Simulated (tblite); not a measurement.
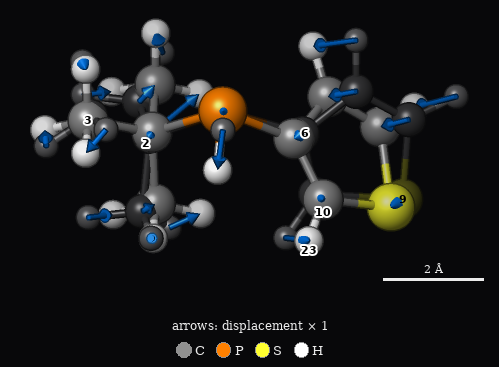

A relaxation of C8H13PS. The starting structure is drawn faded, the final one solid; blue arrows show the displacements, at their true length. The two geometries are superimposed by the best rigid fit.

Style: ball-and-stick. Shown at a tilt.

Method: GFN2-xTB geometry optimisation, gas phase (tblite). 

What did the optimiser do to the structure, and how much energy did it gain?

Answer. An H atom moves most after the best rigid fit: 1.62 Å. Largest moves by element: H 1.62 Å, C 0.86 Å, S 0.61 Å, P 0.37 Å. Some distances before and after: C–S 1.902 → 1.719 Å, C–P 1.837 → 1.898 Å, C–H 1.141 → 1.089 Å, H–P 1.449 → 1.403 Å. Bond angles that change, for instance: C–P–H 113.9° → 94.5°, C–P–H 112.1° → 94.4°, C–P–C 114.6° → 100.7°. Among other motions, torsion angles change about C–C by about 30°. Over 186 geometry steps the energy falls by 46.4 kcal/mol.

The GFN2-xTB geometry optimisation behind this (23 atoms in its input) took 3.4 s of wall time on one thread of Arm Neoverse N1, with a peak memory of 0.18 GiB. The host was shared with other jobs.
